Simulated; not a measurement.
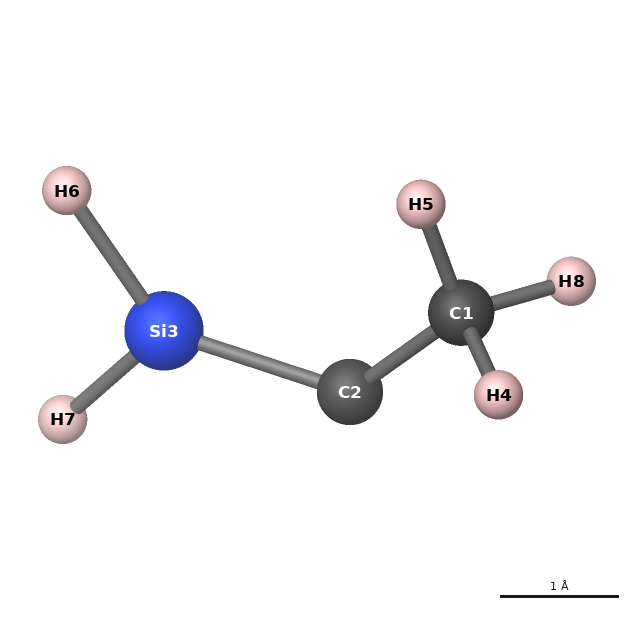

State: charge −1, singlet. Computed geometry: PBE0-D4/def2-TZVPD optimisation. No frequency run is at hand to confirm it as a minimum.

Which atoms are bonded, and how long are the bonds?

```tsv
bond	length (Å)
C1–C2	1.497
C1–H4	1.102
C1–H5	1.111
C1–H8	1.102
C2–Si3	1.704
Si3–H6	1.532
Si3–H7	1.496
```

Time and hardware: the PBE0-D4/def2-TZVPD run behind this (8 atoms in its input) took 17 s (wall time) on 2 threads of Arm Neoverse V1. The host was shared with other jobs. The program was a development build.
